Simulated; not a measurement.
**C$_{2}$H$_{4}$AlN (SMILES C=C=[N][AlH2]): density, localisation and related maps**

The calculation's input:

```
crystal:
  periodic: [false, false, false]
  atoms:
    - { symbol: C, position_ang: [-0.0888, 2.11494, 0.29727] }
    - { symbol: C, position_ang: [-0.03049, 0.83416, 0.11817] }
    - { symbol: "N", position_ang: [0.01767, -0.36456, -0.05376] }
    - { symbol: Al, position_ang: [0.08869, -2.11988, -0.30139] }
    - { symbol: H, position_ang: [0.7427, 2.75191, 0.06235] }
    - { symbol: H, position_ang: [-0.97005, 2.57679, 0.70013] }
    - { symbol: H, position_ang: [-0.31295, -2.73849, -1.65287] }
    - { symbol: H, position_ang: [0.55324, -3.05487, 0.8301] }
basis:
  gaussian: { orbitals: def2-SVP }
hamiltonian:
  xc: pbe0
  dispersion: d4
relax:
  f_tol: 0.02
  max_steps: 40
scf:
  lower_state_search: "off"
output:
  orbitals: {}
```

Command:

```sh
dft run input.yaml --threads 1 --pin off --max-ram 2048MiB --backend cpu --events-out ev --progress --plain --runs-dir out
```

The fields are those of the relaxed geometry.

Computed with RKS PBE0-D4/def2-SVP.

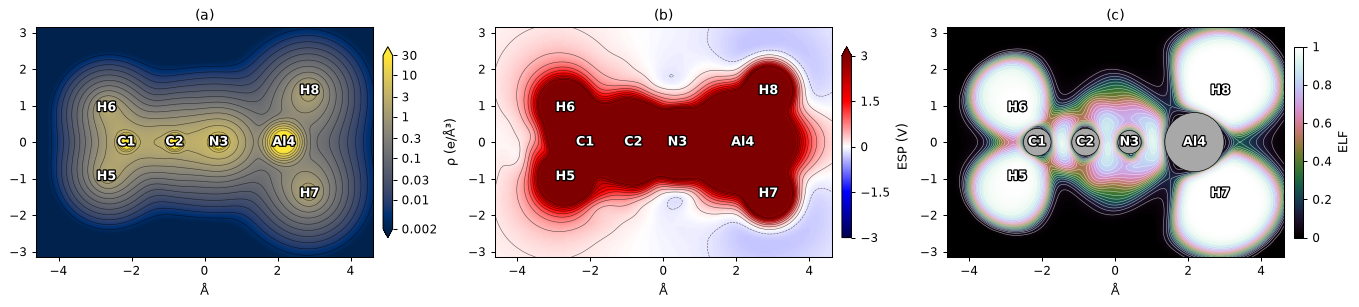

Figure 1. (a) total electron density; (b) electrostatic potential; (c) ELF on the molecular plane. Grey discs cover the atomic cores in the ELF map.

Question: Interpret the plot.

Answer: The section cuts through C, N, Al and H sites.
C–N (1.20 Å): the density is about 3.1 e/Å³ at the midpoint; the ELF peaks at about 0.90 between the atoms: a multiple bond.
C–C (1.32 Å): ρ is about 2.2 e/Å³ halfway; the ELF peaks at about 0.95 between the atoms; a short, multiple covalent bond.
Al–N (1.78 Å): ρ at the midpoint is about 0.75 e/Å³; the ELF peaks at about 0.95 in the valence shell of N, 0.6 Å from its nucleus, and is about 0.45 at the midpoint.
C–H (1.09 Å): ρ is about 1.9 e/Å³ halfway; the ELF climbs to about 1 towards the hydrogen, as it does in any bond to H (a covalent bond by its length).
Al–H (1.58 Å): the density is about 0.54 e/Å³ at the midpoint; the ELF climbs to about 1 towards the hydrogen.
In this plane, outside the dense part of the molecule, the potential is most negative (−0.4 V) near H7 and H8.

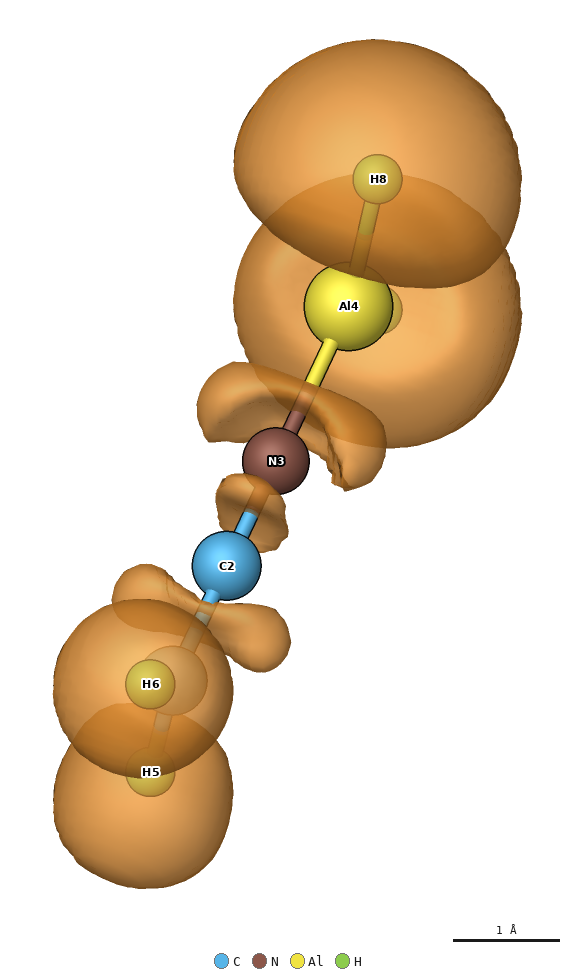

Figure 2. Isosurface of the ELF at 0.85 (orange), seen at an oblique angle. Core shells and regions of very low density are left out.

Question: Describe the localisation domains.

Answer: The ELF exceeds this value in one region between bonded C–C atoms (shared pairs), one region between bonded C–N atoms (shared pairs), four regions around hydrogen nuclei and one lobe of the valence shell of N pointing towards Al.

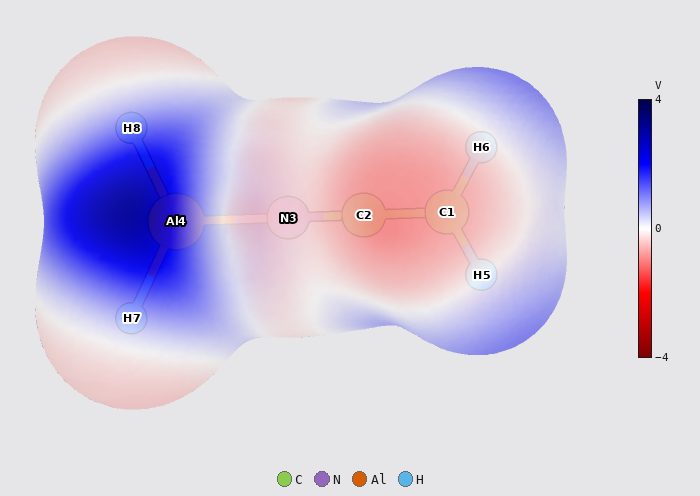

Figure 3. The electrostatic potential painted on the density surface at 0.002 e/bohr³, seen at a tilt; red is negative and blue positive.

Question: Where is the surface potential most negative and most positive?

Answer: The most negative region (about −0.9 V) lies over the π face of C1, the most positive (about +3.0 V) over Al4.

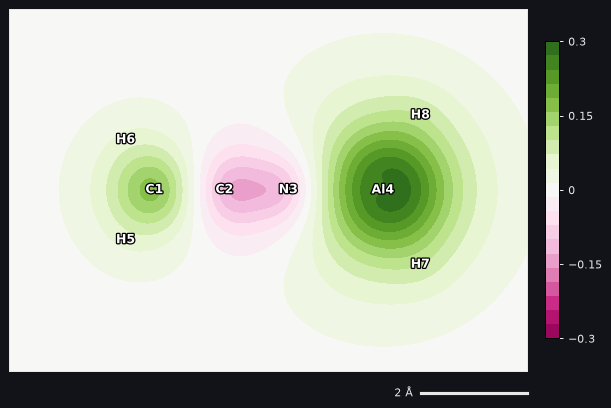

Figure 4. The LUMO on a plane 0.8 Å above the molecular plane (values in Å⁻³ᐟ²; the overall sign is arbitrary).

Question: What is the character of this orbital?

Answer: Its weight (Hirshfeld) is mainly on Al4 (about 70 %), C1 (about 5 %) and N3 (about 5 %); it changes sign across the molecular plane (π type). Its energy is −1.33 eV.

Time and hardware: the PBE0-D4/def2-SVP relaxation behind this (8 atoms in its input) took 28 s of wall time on one thread of Arm Neoverse V2. The host was shared, and the program was a development build.
